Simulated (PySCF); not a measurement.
## Electronic structure of C$_{3}$H$_{7}$S$_{3}$Si (doublet) in real space

Input file:

```
{"job": {"kind": "epr", "basis": "pcH-1"}, "charge": 0, "multiplicity": 2}
Si     2.225290     0.921972     1.263568
S      0.222533     0.194935     1.429922
C     -0.429239     0.574781    -0.350005
C     -1.865994     0.547515    -0.406206
S     -2.623136    -0.956372    -0.697105
C     -1.064021    -1.861093    -0.993514
S      0.198646    -0.674803    -1.504485
H      2.761314     0.718644     2.595258
H      2.898314     0.147127     0.230096
H      2.124987     2.326984     0.880848
H      0.004921     1.540397    -0.593868
H     -2.478610     1.350457    -0.047559
H     -0.764946    -2.328361    -0.055405
H     -1.210737    -2.602219    -1.773712
```

Launched as:

```sh
OMP_NUM_THREADS=1 python probes_run.py task.json out
```

Geometry: GFN2-xTB.

The calculation used UKS B3LYP, pcH-1 on C H S Si, non-relativistic, mean-field spin-orbit, GIAO (PySCF 2.14.0, density-fitted response routines).

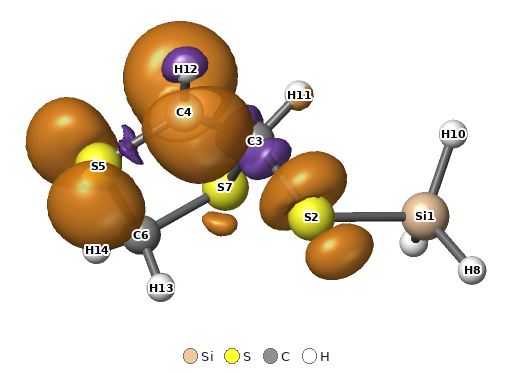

Figure 1. Isosurfaces of the spin density at +0.015 (orange) and −0.015 e/Å³ (purple), seen at a tilt.

Question: Describe the spin distribution.

Answer: The unpaired spin (1 electron) lies mostly on C4 (about 0.5), S5 (about 0.3) and S2 (about 0.1), in electrons by Hirshfeld's partition.

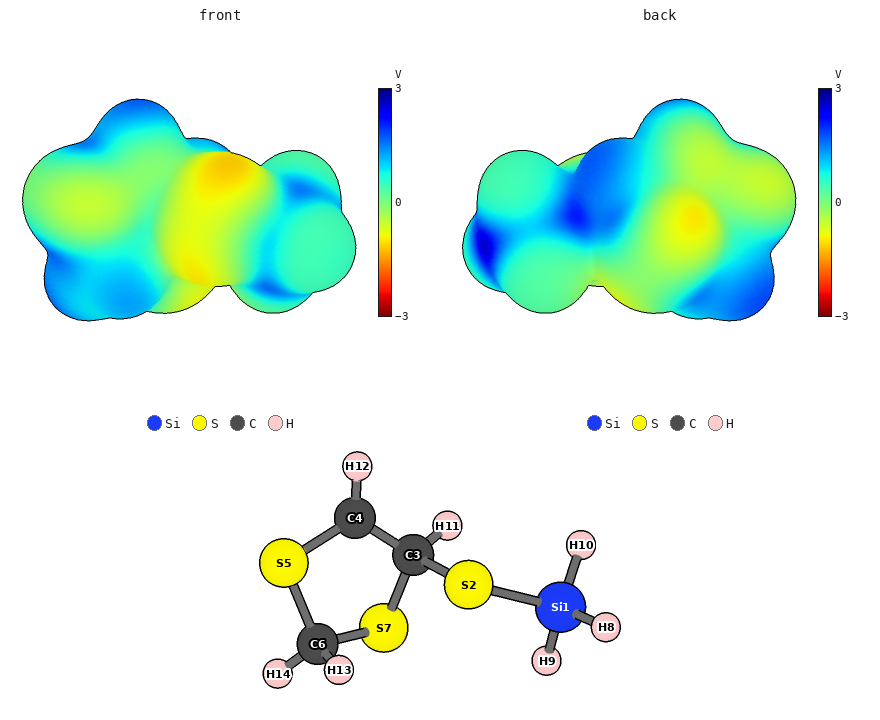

Figure 2. The electrostatic potential painted on the density surface at 0.004 e/bohr³, seen from the front and from behind; the colour scale runs from red (negative) to blue (positive). The bare structure is drawn below in the same view.

Question: Describe the electrostatic potential map.

Answer: The most negative region (about −1.1 V, or −25 kcal/mol for a unit charge) lies over S2, the most positive (about +2.3 V, or +53 kcal/mol for a unit charge) over Si1.

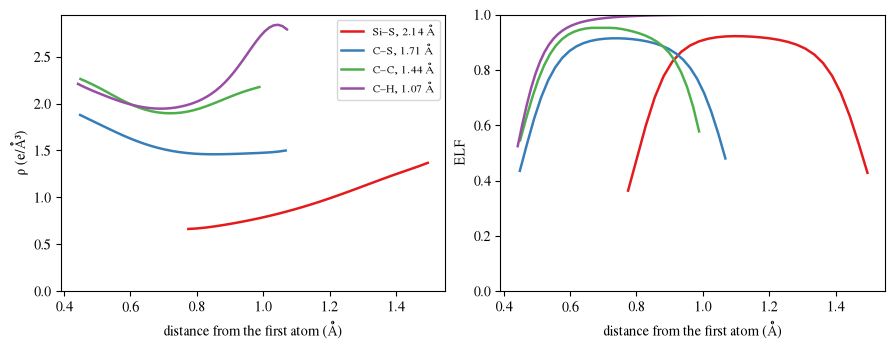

Figure 3. Total electron density and ELF along straight lines between neighbouring atoms. The curves leave out the atomic cores.

Question: Compare the contacts.

Answer: Si–S (2.14 Å): ρ at the midpoint is about 0.85 e/Å³; the ELF peaks at about 0.90 between the atoms; a shared electron pair.
C–S (1.71 Å): ρ at the midpoint is about 1.5 e/Å³; the ELF peaks at about 0.90 between the atoms: a covalent bond.
C–C (1.44 Å): the density is about 1.9 e/Å³ at the midpoint; the ELF peaks at about 0.95 between the atoms, as expected for localised, covalent bonding.
C–H (1.07 Å): the density is about 2.1 e/Å³ at the midpoint; the ELF climbs to about 1 towards the hydrogen, as it does in any bond to H; an ordinary covalent bond to hydrogen.

Time and hardware: the PySCF run behind this (14 atoms in its input) took 1.9 min of wall time on one thread of Arm Neoverse V1, with a peak memory of 1 GiB. The host was shared, so the time is rough.
